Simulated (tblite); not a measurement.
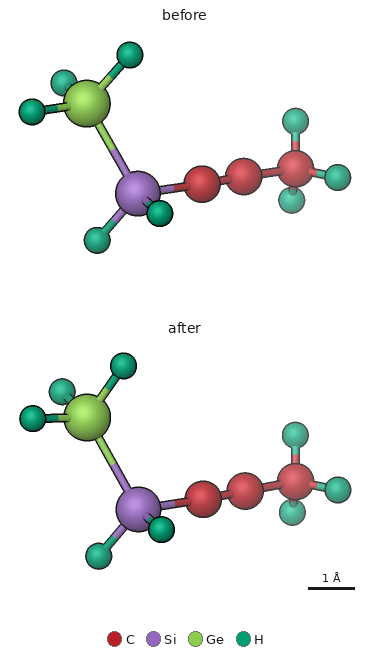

The structure of C3H8GeSi before (top) and after (bottom) a relaxation, at one scale.

The picture is a ball-and-stick view, seen from a free direction.

Method: GFN2-xTB geometry optimisation, gas phase (tblite). 

> Describe what moved and what it gained.

The energy falls by 0.195 eV in 29 geometry steps. The largest moves after the best rigid fit, 0.15 Å, are those of H atoms. By element the largest moves are H 0.15 Å, Si 0.07 Å, C 0.06 Å, Ge 0.02 Å. Near-neighbour distances that change, for instance: Ge–H 1.550 → 1.504 Å, Ge–Si 2.302 → 2.339 Å, C–H 1.117 → 1.090 Å, C–Si 1.816 → 1.842 Å. Among the angles between lasting bonds that change: H–Ge–H 109.7° → 102.7°, Si–Ge–H 109.2° → 115.7°, H–Ge–H 109.2° → 102.7°.

Cost: the GFN2-xTB geometry optimisation behind this (13 atoms in its input) took 0.15 s on one thread of Arm Neoverse V1, with a peak memory of 0.18 GiB. The host was shared with other jobs, which can slow a run.
